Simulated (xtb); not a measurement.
CH₅OSSn: property calculation

System: CH₅OSSn, multiplicity 2.
Method: GFN2-xTB, GBSA solvent dmso (xtb 6.7.1 later snapshot).

The geometry was optimised with GFN2-xTB.

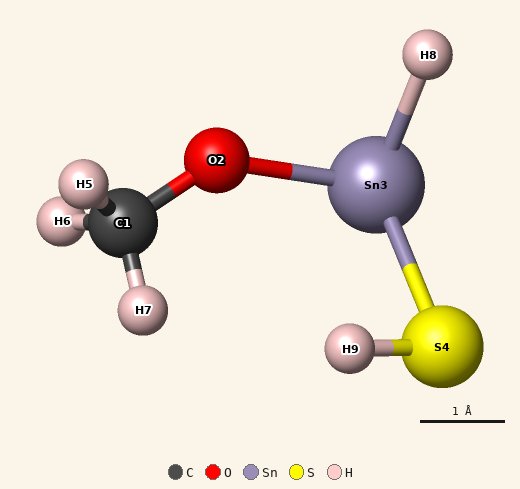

**Figure 1.** The input geometry (ball-and-stick view, seen at a tilt; atoms are numbered from 1 in the order of the input). Sticks mark near contacts.

The input (mol.xyz)
```
9
CH5OSSn
C     -0.79602     0.79105     0.94803
O      0.36198     0.04514     0.84310
Sn     1.86900    -0.31835    -0.54220
S      0.50360    -0.80497    -2.58223
H     -1.50080     0.23102     1.57352
H     -0.60032     1.74868     1.44234
H     -1.27437     0.97751    -0.02142
H      2.17307    -2.02340     0.25773
H     -0.64752    -0.69298    -1.93607
```

Command:
```bash
xtb mol.xyz --gbsa dmso --uhf 1 --gfn 2 --vfukui | tee xtb.out
```

Log
```
* xtb version 6.7.1
   ID    Z sym.   atoms
    1    6 C      1
    2    8 O      2
    3   50 Sn     3
    4   16 S      4
    5    1 H      5-9

           -------------------------------------------------
          |                Calculation Setup                |
           -------------------------------------------------

          program call               : xtb mol.xyz --gbsa dmso --uhf 1 --gfn 2 --vfukui
          coordinate file            : mol.xyz
          omp threads                :                     1

           -------------------------------------------------
          |                 G F N 2 - x T B                 |
           -------------------------------------------------

      * Hamiltonian:
        H0-scaling (s, p, d)           1.850000    2.230000    2.230000
        zeta-weighting                 0.500000
      * Dispersion:
        s8                             2.700000
        a1                             0.520000
        a2                             5.000000
        s9                             5.000000
      * Repulsion:
        kExp                           1.500000    1.000000
        rExp                           1.000000
      * Coulomb:
        alpha                          2.000000
        third order                    shell-resolved
        anisotropic                    true
        a3                             3.000000
        a5                             4.000000
        cn-shift                       1.200000
        cn-exp                         4.000000
        max-rad                        5.000000

      * Solvation model:               GBSA
        Solvent                        dmso
        Parameter file                 internal GFN2-xTB/GBSA
        Dielectric constant                4.6680E+01
        Reference state                gsolv [1 M gas/solution]
        Free energy shift                  5.1617E-03 Eh       3.2390E+00 kcal/mol
        Temperature                        2.9815E+02 K
        Density                            1.1000E+00 kg/L
        Solvent mass                       7.8130E+01 g/mol
        Interaction kernel             Still
        Born radius scaling (c1)           1.6395E+00
        Born radii integrator          GBOBC
        Born offset                        2.2292E-03 a0       4.2127E-03 AA
        H-bond correction              true
        Ion screening                  false
        Surface tension                    1.0000E-05 Eh       1.5569E+01 dyn/cm
        Grid points                               230 per atom

          ...................................................
          :                      SETUP                      :
          :.................................................:
          :  # basis functions                  33          :
          :  # atomic orbitals                  31          :
          :  # shells                           15          :
          :  # electrons                        25          :
          :  max. iterations                   250          :
          :  Hamiltonian                  GFN2-xTB          :
          :  restarted?                      false          :
          :  GBSA solvation                   true          :
          :  PC potential                    false          :
          :  electronic temp.          300.0000000     K    :
          :  accuracy                    1.0000000          :
          :  -> integral cutoff          0.2500000E+02      :
          :  -> integral neglect         0.1000000E-07      :
          :  -> SCF convergence          0.1000000E-05 Eh   :
          :  -> wf. convergence          0.1000000E-03 e    :
          :  Broyden damping             0.4000000          :
          :  net charge                          0          :
          :  unpaired electrons                  1          :
          ...................................................

 iter      E             dE          RMSdq      gap      omega  full diag
   1    -13.5837226 -0.135837E+02  0.120E+01    3.05       0.0  T
   2    -13.6410087 -0.572862E-01  0.156E+01    5.08       1.0  T
   3    -14.0868237 -0.445815E+00  0.793E+00    5.50       1.0  T
   4    -14.0520810  0.347427E-01  0.450E+00    3.98       1.0  T
   5    -14.1851182 -0.133037E+00  0.209E+00    4.72       1.0  T
   6    -14.1897897 -0.467155E-02  0.121E+00    4.90       1.0  T
   7    -14.1905420 -0.752310E-03  0.141E+00    4.78       1.0  T
   8    -14.1908979 -0.355865E-03  0.754E-01    4.82       1.0  T
   9    -14.1909328 -0.349011E-04  0.301E-01    4.86       1.0  T
  10    -14.1910052 -0.724396E-04  0.216E-01    4.84       1.0  T
  11    -14.1909573  0.479571E-04  0.195E-01    4.83       1.0  T
  12    -14.1910555 -0.982546E-04  0.638E-02    4.85       1.0  T
  13    -14.1910665 -0.109843E-04  0.159E-02    4.85       2.1  T
  14    -14.1910667 -0.214213E-06  0.739E-03    4.85       4.5  T
  15    -14.1910667 -0.981048E-08  0.272E-03    4.85      12.3  T
  16    -14.1910668 -0.329519E-07  0.158E-03    4.85      21.1  T
  17    -14.1910668 -0.130180E-08  0.440E-04    4.85      75.8  T
  18    -14.1910668 -0.270335E-09  0.160E-04    4.85     208.6  T

   *** convergence criteria satisfied after 18 iterations ***

         #    Occupation            Energy/Eh            Energy/eV
      -------------------------------------------------------------
         1        2.0000           -0.8312021             -22.6182
       ...           ...                  ...                  ...
         7        2.0000           -0.5221832             -14.2093
         8        2.0000           -0.4891807             -13.3113
         9        2.0000           -0.4345660             -11.8251
        10        2.0000           -0.4234737             -11.5233
        11        2.0000           -0.4164329             -11.3317
        12        1.9957           -0.3955428             -10.7633
        13        1.0043           -0.3851991             -10.4818 (HOMO)
        14                         -0.2068389              -5.6284 (LUMO)
        15                         -0.1825461              -4.9673
        16                         -0.1654326              -4.5016
        17                         -0.1256003              -3.4178
        18                         -0.1079737              -2.9381
       ...                                ...                  ...
        31                          0.5980145              16.2728
      -------------------------------------------------------------
                  HL-Gap            0.1783602 Eh            4.8534 eV
             Fermi-level           -0.3431950 Eh           -9.3388 eV

 SCC (total)                   0 d,  0 h,  0 min,  0.005 sec
 SCC setup                      ...        0 min,  0.000 sec (  3.257%)
 Dispersion                     ...        0 min,  0.000 sec (  0.539%)
 classical contributions        ...        0 min,  0.000 sec (  0.120%)
 integral evaluation            ...        0 min,  0.001 sec ( 11.240%)
 iterations                     ...        0 min,  0.003 sec ( 64.404%)
 molecular gradient             ...        0 min,  0.001 sec ( 18.646%)
 printout                       ...        0 min,  0.000 sec (  1.600%)

         :::::::::::::::::::::::::::::::::::::::::::::::::::::
         ::                     SUMMARY                     ::
         :::::::::::::::::::::::::::::::::::::::::::::::::::::
         :: total energy             -14.121068941412 Eh    ::
         :: w/o Gsasa/hb/shift       -14.112571666795 Eh    ::
         :: gradient norm              0.004884445516 Eh/a0 ::
         :: HOMO-LUMO gap              4.853428492757 eV    ::
         ::.................................................::
         :: SCC energy               -14.191060196119 Eh    ::
         :: -> isotropic ES            0.024796015312 Eh    ::
         :: -> anisotropic ES          0.001902029644 Eh    ::
         :: -> anisotropic XC          0.002445732336 Eh    ::
         :: -> dispersion             -0.005604646628 Eh    ::
         :: -> Gsolv                  -0.010040787066 Eh    ::
         ::    -> Gelec               -0.001543512450 Eh    ::
         ::    -> Gsasa               -0.011651036188 Eh    ::
         ::    -> Ghb                 -0.002007976574 Eh    ::
         ::    -> Gshift               0.005161738145 Eh    ::
         :: repulsion energy           0.069991254707 Eh    ::
         :: add. restraining           0.000000000000 Eh    ::
         :: total charge               0.000000000001 e     ::
         :::::::::::::::::::::::::::::::::::::::::::::::::::::

Fukui index Calculation

Run single point for reduced species

 iter      E             dE          RMSdq      gap      omega  full diag
   1    -14.5365741 -0.145366E+02  0.357E+00    4.85       0.0  T
   2    -14.5454671 -0.889297E-02  0.430E+00    5.23       1.0  T
   3    -14.5505026 -0.503553E-02  0.340E+00    5.18       1.0  T
   4    -14.5530085 -0.250592E-02  0.164E+00    5.18       1.0  T
   5    -14.5557736 -0.276509E-02  0.126E+00    5.06       1.0  T
   6    -14.5564467 -0.673048E-03  0.359E-01    5.18       1.0  T
   7    -14.5561907  0.255919E-03  0.998E-01    5.10       1.0  T
   8    -14.5565396 -0.348900E-03  0.447E-01    5.15       1.0  T
   9    -14.5566750 -0.135321E-03  0.151E-01    5.18       1.0  T
  10    -14.5566805 -0.555517E-05  0.297E-02    5.19       1.1  T
  11    -14.5566801  0.436636E-06  0.213E-02    5.19       1.6  T
  12    -14.5566807 -0.639614E-06  0.681E-03    5.19       4.9  T
  13    -14.5566809 -0.130072E-06  0.193E-03    5.19      17.2  T
  14    -14.5566809 -0.330830E-08  0.613E-04    5.19      54.4  T
  15    -14.5566809 -0.544290E-09  0.208E-04    5.19     160.3  T
     SCC iter.                  ...        0 min,  0.003 sec
     gradient                   ...        0 min,  0.001 sec

Run single point for oxidized species

 iter      E             dE          RMSdq      gap      omega  full diag
   1    -13.7652711 -0.137653E+02  0.357E+00    0.28       0.0  T
   2    -13.7635345  0.173655E-02  0.479E+00    0.15       1.0  T
   3    -13.7594718  0.406275E-02  0.486E+00    0.14       1.0  T
   4    -13.7662801 -0.680837E-02  0.525E+00    0.17       1.0  T
   5    -13.5746676  0.191613E+00  0.656E+00    0.28       1.0  T
   6    -13.7730527 -0.198385E+00  0.170E+00    0.12       1.0  T
   7    -13.7730432  0.945833E-05  0.160E+00    0.20       1.0  T
   8    -13.7825700 -0.952674E-02  0.654E-01    0.20       1.0  T
   9    -13.7827499 -0.179971E-03  0.703E-01    0.23       1.0  T
  10    -13.7829123 -0.162360E-03  0.440E-01    0.27       1.0  T
  11    -13.7828130  0.992637E-04  0.328E-01    0.28       1.0  T
  12    -13.7830137 -0.200662E-03  0.198E-01    0.28       1.0  T
  13    -13.7830425 -0.287619E-04  0.142E-01    0.28       1.0  T
  14    -13.7830488 -0.636089E-05  0.756E-02    0.27       1.0  T
  15    -13.7830515 -0.269229E-05  0.296E-02    0.27       1.1  T
  16    -13.7830522 -0.697279E-06  0.188E-02    0.27       1.8  T
  17    -13.7830523 -0.105666E-06  0.130E-02    0.27       2.6  T
  18    -13.7830524 -0.699072E-07  0.558E-03    0.27       6.0  T
  19    -13.7830524 -0.969981E-08  0.102E-03    0.27      32.8  T
  20    -13.7830524 -0.210449E-09  0.124E-03    0.27      26.9  T
  21    -13.7830524 -0.667693E-09  0.830E-04    0.27      40.1  T
  22    -13.7830524 -0.417961E-09  0.132E-04    0.27     252.7  T
     SCC iter.                  ...        0 min,  0.004 sec
     gradient                   ...        0 min,  0.001 sec

Fukui functions:
     #        f(+)     f(-)     f(0)
     1C      -0.045   -0.053   -0.049
     2O       0.110    0.114    0.112
     3Sn     -0.012    0.059    0.023
     4S       0.239    0.239    0.239
     5H       0.077    0.123    0.100
     6H       0.055    0.090    0.073
     7H       0.044    0.068    0.056
     8H       0.486    0.304    0.395
     9H       0.045    0.055    0.050

           -------------------------------------------------
          |                Property Printout                |
           -------------------------------------------------

    * Orbital Energies and Occupations

         #    Occupation            Energy/Eh            Energy/eV
      -------------------------------------------------------------
         1        2.0000           -0.8312021             -22.6182
         2        2.0000           -0.7113154             -19.3559
         3        2.0000           -0.6791690             -18.4811
         4        2.0000           -0.6069314             -16.5154
         5        2.0000           -0.5294700             -14.4076
         6        2.0000           -0.5268948             -14.3375
         7        2.0000           -0.5221832             -14.2093
         8        2.0000           -0.4891807             -13.3113
         9        2.0000           -0.4345660             -11.8251
        10        2.0000           -0.4234737             -11.5233
        11        2.0000           -0.4164329             -11.3317
        12        1.9957           -0.3955428             -10.7633
        13        1.0043           -0.3851991             -10.4818 (HOMO)
        14                         -0.2068389              -5.6284 (LUMO)
        15                         -0.1825461              -4.9673
        16                         -0.1654326              -4.5016
        17                         -0.1256003              -3.4178
        18                         -0.1079737              -2.9381
        19                         -0.0922564              -2.5104
        20                         -0.0606705              -1.6509
        21                         -0.0071378              -0.1942
        22                          0.0117178               0.3189
        23                          0.0139933               0.3808
        24                          0.0466253               1.2687
       ...                                ...                  ...
        31                          0.5980145              16.2728
      -------------------------------------------------------------
                  HL-Gap            0.1783602 Eh            4.8534 eV
             Fermi-level           -0.3431950 Eh           -9.3388 eV

     #   Z          covCN         q      C6AA      α(0)
     1   6          3.634     0.049    20.134     6.457
     2   8          1.606    -0.424    21.338     6.234
     3  50          2.427     0.403   389.592    39.804
     4  16          1.788    -0.336   155.714    21.003
     5   1          0.924     0.075     2.028     2.227
     6   1          0.924     0.048     2.340     2.392
     7   1          0.924     0.026     2.640     2.541
     8   1          0.796    -0.059     4.411     3.301
     9   1          0.923     0.218     1.013     1.574

 Mol. C6AA /au·bohr⁶  :       2363.881093
 Mol. C8AA /au·bohr⁸  :     142529.452995
 Mol. α(0) /au        :         85.534774

Wiberg/Mayer (AO) data.
largest (>0.10) Wiberg bond orders for each atom

 ---------------------------------------------------------------------------
     #   Z sym  total        # sym  WBO       # sym  WBO       # sym  WBO
 ---------------------------------------------------------------------------
     1   6      3.956 --     2      1.036     7      0.976     6      0.965
                             5      0.938
     2   8      2.183 --     1      1.036     3      0.922     4      0.110
     3  50      2.572 --     2      0.922     4      0.911     8      0.658
     4  16      2.119 --     9      0.914     3      0.911     8      0.148
                             2      0.110
     5   1      0.993 --     1      0.938
     6   1      0.997 --     1      0.965
     7   1      0.999 --     1      0.976
     8   1      0.923 --     3      0.658     4      0.148
     9   1      0.953 --     4      0.914
 ---------------------------------------------------------------------------

Topologies differ in total number of bonds
Writing topology from bond orders to xtbtopo.mol

molecular dipole:
                 x           y           z       tot (Debye)
 q only:       -0.102       0.489       0.171
   full:        0.187       1.160       0.366       3.127
molecular quadrupole (traceless):
                xx          xy          yy          xz          yz          zz
 q only:        7.262       0.576      -0.486      -0.621      -0.736      -6.776
  q+dip:       10.387       4.041      -0.269      -1.651      -2.664     -10.118
   full:       12.626       3.589      -1.368      -2.781      -1.407     -11.258

           -------------------------------------------------
          | TOTAL ENERGY              -14.121068941412 Eh   |
          | GRADIENT NORM               0.004884445516 Eh/α |
          | HOMO-LUMO GAP               4.853428492757 eV   |
           -------------------------------------------------

------------------------------------------------------------------------
------------------------------------------------------------------------
 total:
 *  cpu-time:     0 d,  0 h,  0 min,  0.020 sec
 * ratio c/w:     1.000 speedup
 SCF:
 *  cpu-time:     0 d,  0 h,  0 min,  0.005 sec
 * ratio c/w:     1.000 speedup
```

Standard error
```
normal termination of xtb
```

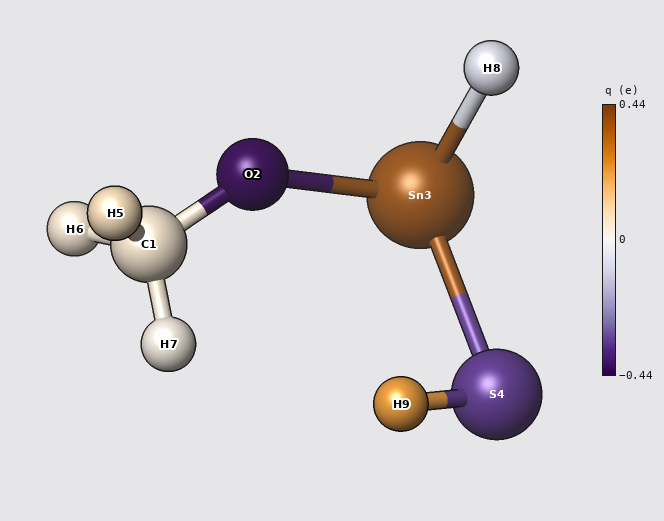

**Figure 2.** Mulliken charges, as the colour of each atom (ball-and-stick view, seen at a tilt; atoms are numbered from 1 in the order of the input). By element: C +0.05, O −0.42, Sn +0.40, S −0.34 and H −0.06 to +0.22 e.

Summary

| quantity | value |
| --- | --- |
| outcome | converged |
| electrons treated | 25 |
| total energy | −14.121069 hartree |
| dispersion energy | −0.005605 hartree |
| solvation energy | −0.010041 hartree |
| basis functions | 33 |
| dipole moment | 3.13 D |
| hardware | 1 thread of Arm Neoverse V2, 24 GiB of memory available, shared host |
| peak memory | 0.077 GiB |
